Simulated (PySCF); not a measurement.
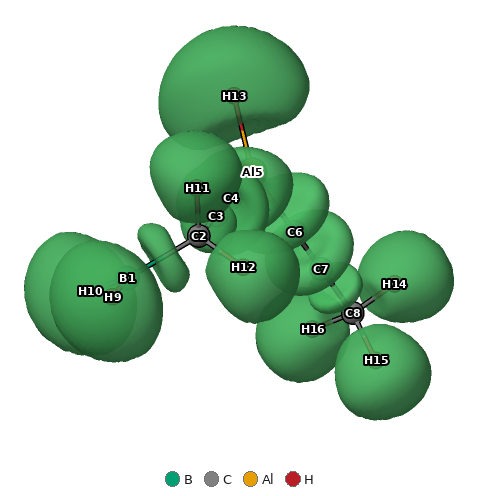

C6H8AlB (SMILES BCC#[C][AlH][C]#CC). Isosurface of the electron localisation function at 0.8 (green), seen at an oblique angle. Only the valence region is drawn (cores and ρ < 0.01 e/Å³ removed).

Geometry: GFN2-xTB.

These are results of PBE0/def2-SVPD, SCF density, gas phase (PySCF 2.14.0), not measurements.

Input

```
{"job": {"kind": "uv", "xc": "PBE0", "basis": "def2-SVPD", "nstates": 8, "ntriplets": 3}, "charge": 0, "multiplicity": 1}
B      4.140412     1.058242    -0.175394
C      3.520901    -0.377391     0.001524
C      2.139256    -0.533767    -0.403617
C      0.977475    -0.657357    -0.746763
Al    -0.873245    -0.821348    -1.293677
C     -2.450933    -0.323677    -0.278441
C     -3.443794    -0.013911     0.353025
C     -4.622728     0.355775     1.107609
H      5.246307     1.227741     0.166535
H      3.525763     1.936792    -0.638922
H      4.133385    -1.092900    -0.562266
H      3.617207    -0.688358     1.049422
H     -1.136147    -1.415170    -2.697426
H     -5.367949    -0.438298     1.051996
H     -4.359741     0.519942     2.153143
H     -5.053766     1.272629     0.704292
```

Command:

```sh
OMP_NUM_THREADS=1 python probes_run.py task.json out
```

Q: Identify the bonds, lone pairs and shells in this picture.

A: The ELF exceeds this value in one region between bonded B–C atoms (shared pairs), four regions between bonded C–C atoms (shared pairs), eight regions around hydrogen nuclei and two lobes of the valence shell of C pointing towards Al (polar bonds). Profiles from the grid: C–C (1.22 Å): the ELF peaks at about 0.85 between the atoms (a multiple bond). C–B (1.57 Å): the ELF peaks at about 1 between the atoms; a shared electron pair.

Cost: the TDDFT PBE0/def2-SVPD run behind this (16 atoms in its input) took 86 s on one thread of Arm Neoverse N1, with a peak memory of 0.91 GiB. The host was shared, so the time is rough.
